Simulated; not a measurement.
# Relaxation around Pt on the Mg site in MgS

Pt on the Mg site in MgS, a crystal with space group F4̄3m: charge state +1, in a supercell of 54 atoms whose total spin moment was set to 1 μB. The atoms were relaxed with PBEsol.

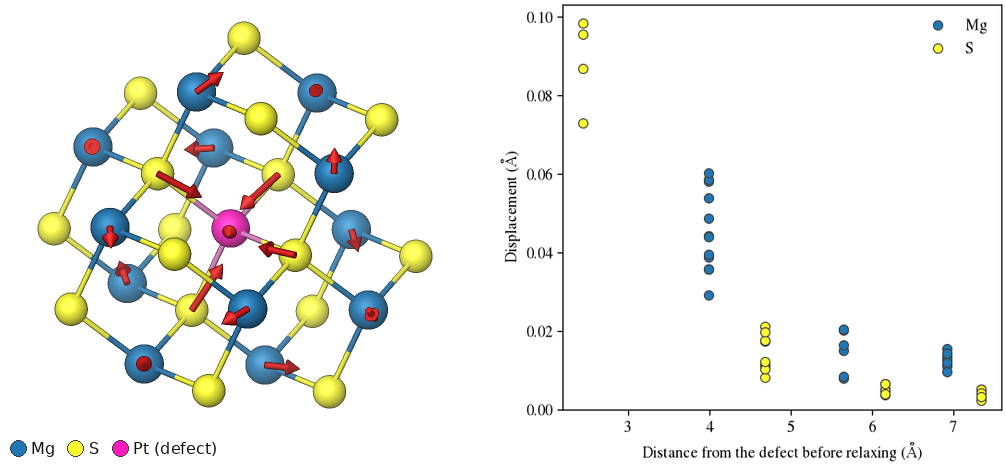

Left: the surroundings of the defect before relaxing, with arrows 15 times as long as the displacements. Right: how far each other atom moves.

The nearest neighbours of the Pt atom are four S. Their distance from it shrinks from 2.45 to 2.36 Å on average. The largest displacement of another atom is 0.10 Å; beyond 6.0 Å, half the shortest distance between a defect and its periodic image, no atom moves by more than 0.02 Å.

Cost of the run (relaxation of atoms, PBEsol, spin-polarised, Mg26PtS27, 54 atoms, charge +1, k-mesh 1×1×1, cutoff 420 eV): 3.3 min of wall time on 4 threads of Arm Neoverse V1, shared host.
